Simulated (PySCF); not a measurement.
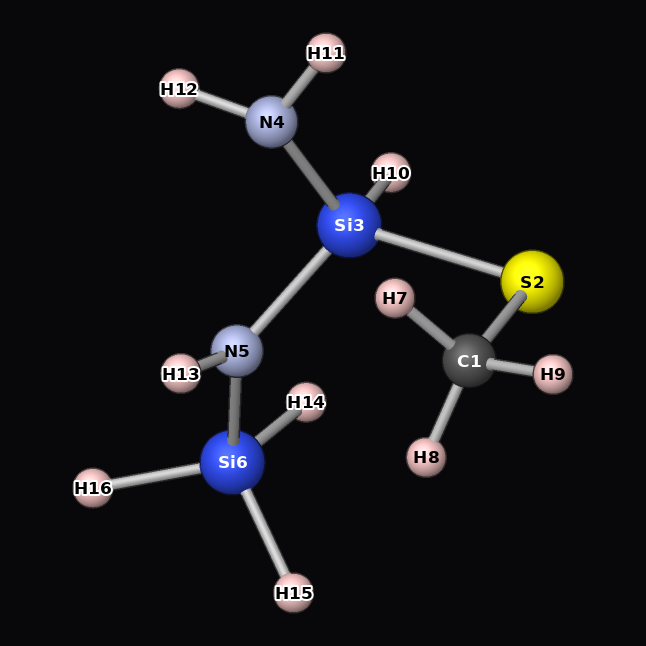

The questions are on isotropic NMR shieldings of the N atoms. The geometry was computed by an optimisation with PBE0-D3(BJ)/def2-SVP. No frequency run is at hand to confirm it as a minimum. Properties computed with GIAO ωB97X-D/pcSseg-1 NMR shielding, non-relativistic, gas phase (PySCF 2.14.0).

List the isotropic NMR shieldings of the N atoms.

```
atom  σ (ppm)
  N4    241.0
  N5    244.6
```

Run time: the wB97X-D/pcSseg-1 NMR shielding run behind this (16 atoms in its input) took 22 s of wall time on one thread (processor not recorded).
